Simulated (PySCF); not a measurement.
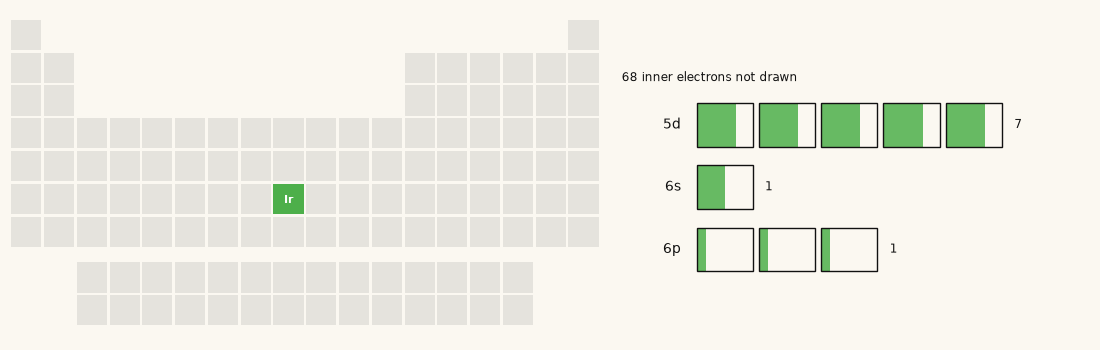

*Left, the place of iridium in the periodic table; right, the outer shells of the nominal configuration: a box for each of the 2l + 1 orbitals, shaded by the share of the shell that is filled, with the electron count at the right.*

Ir: atomic calculation

System: Ir, configuration 1s2 2s2 2p6 3s2 3p6 3d10 4s2 4p6 4d10 4f14 5s2 5p6 5d7 6s1 6p1, multiplicity 6.
Method: unrestricted r2SCAN, aug-cc-pwCVTZ-PP with ECP60, scalar-relativistic core potential (PySCF).

The input:
```python
from pyscf import gto, scf, dft, mp, cc
mol = gto.M(atom="Ir 0 0 0", charge=0, spin=5, symmetry="D2h",
            basis="aug-cc-pwCVTZ-PP",
            ecp="aug-cc-pwCVTZ-PP")
mf = dft.UKS(mol, xc="R2SCAN")
mf.irrep_nelec = {'Ag': (4, 2), 'B1g': (1, 1), 'B2g': (1, 0), 'B3g': (1, 0), 'B1u': (1, 1), 'B2u': (2, 1), 'B3u': (1, 1)}
mf.kernel()
```

The script is an equivalent of what the driver set up; the driver started from orbitals of its own, so the log can be shorter than this script's would be, and it computed the properties (radii, ⟨L²⟩, response) afterwards. It held the occupations shell by shell, which the script's counts by irreducible representation don't always enforce.

Hardware: 1 CPU thread, shared host.

Log (extracts):
```
damping factor = 0
level_shift factor = 0
DIIS = <class 'pyscf.scf.diis.CDIIS'>
diis_start_cycle = 1
diis_space = 10
diis_damp = 0
SCF conv_tol = 1e-09
SCF conv_tol_grad = None
number electrons alpha = 11  beta = 6
XC functionals = R2SCAN
    J. W. Furness, A. D. Kaplan, J. Ning, J. P. Perdew, and J. Sun.,  J. Phys. Chem. Lett. 11, 8208-8215 (2020)
    J. W. Furness, A. D. Kaplan, J. Ning, J. P. Perdew, and J. Sun.,  J. Phys. Chem. Lett. 11, 9248-9248 (2020)
    J. W. Furness, A. D. Kaplan, J. Ning, J. P. Perdew, and J. Sun.,  J. Phys. Chem. Lett. 11, 8208-8215 (2020)
    J. W. Furness, A. D. Kaplan, J. Ning, J. P. Perdew, and J. Sun.,  J. Phys. Chem. Lett. 11, 9248-9248 (2020)
cycle= 1 E= -104.323990240058  delta_E= -0.0114  |g|= 0.027  |ddm|= 0.225
cycle= 2 E= -104.324262778097  delta_E= -0.000273  |g|= 0.00928  |ddm|= 0.0546
cycle= 3 E= -104.324315888109  delta_E= -5.31e-05  |g|= 0.00704  |ddm|= 0.0243
cycle= 4 E= -104.324338637296  delta_E= -2.27e-05  |g|= 0.00265  |ddm|= 0.0106
cycle= 5 E= -104.32434401577  delta_E= -5.38e-06  |g|= 0.000928  |ddm|= 0.00782
cycle= 6 E= -104.324345394137  delta_E= -1.38e-06  |g|= 0.000298  |ddm|= 0.00591
cycle= 7 E= -104.324345487671  delta_E= -9.35e-08  |g|= 0.000108  |ddm|= 0.00109
cycle= 8 E= -104.32434551735  delta_E= -2.97e-08  |g|= 8.76e-06  |ddm|= 0.000946
cycle= 9 E= -104.324345517443  delta_E= -9.3e-11  |g|= 1.71e-06  |ddm|= 5.34e-05
converged SCF energy = -104.324345517443  <S^2> = 8.7524824  2S+1 = 6.0008274
```

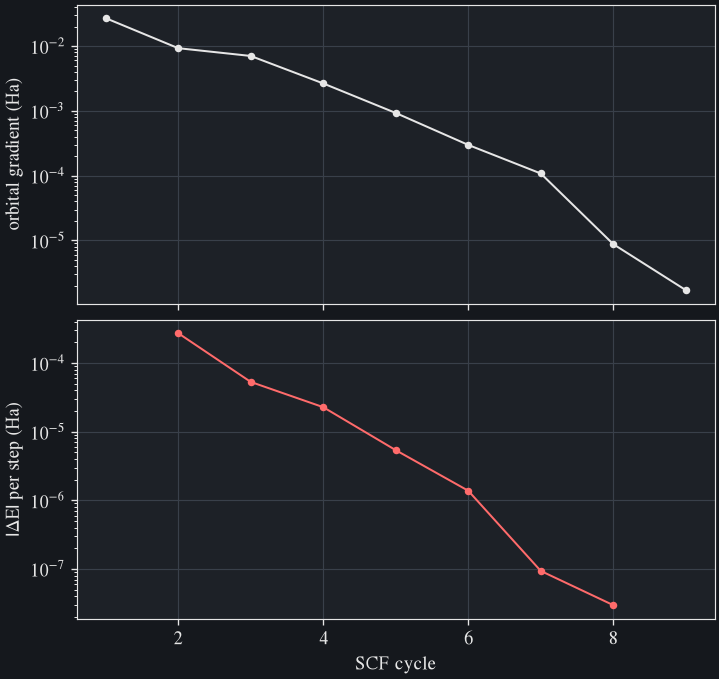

*Convergence: orbital gradient and change of the energy from step to step (the smallest changes aren't drawn) against the SCF cycle.*

The residual falls at every step. It goes from 0.027 to 1.7×10⁻⁶ in 9 steps.

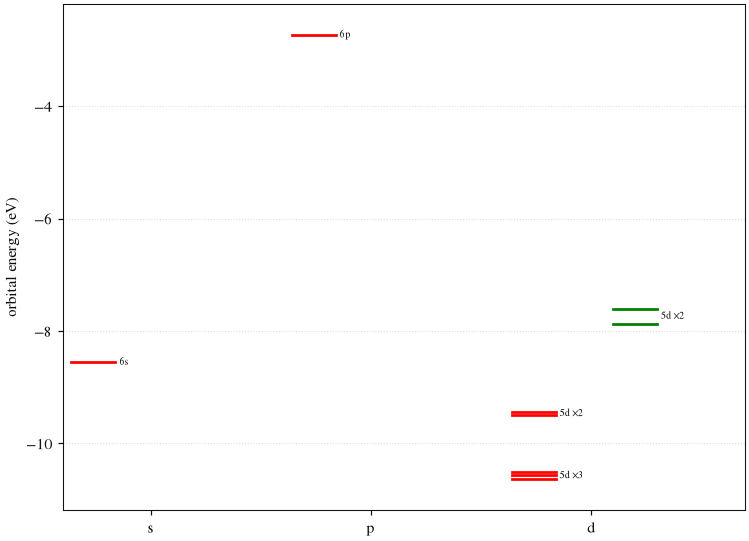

*Orbital energies of the mean field, from the top down to −10.6 eV, by angular momentum, α spin at the left of each column and β at the right; ×n counts the orbitals under one label. Empty levels that the record names by l alone aren't drawn.*

The highest filled orbital is 6p α at −2.73 eV, the lowest empty one d β at −5.95 eV.

Results in brief:

```
                                                quantity                    value
                                                 outcome                converged
total energy (valence electrons, under a core potential)      −104.324346 hartree
                                                    ⟨S²⟩                    8.752
                                                    ⟨L²⟩                    13.88
                                          SCF iterations                        9
                                                CPU time  6.7 s (integrals apart)
```

Remarks:

This is not the ground configuration of the species. ⟨L²⟩ departs from that of the intended term, so the determinant mixes terms.
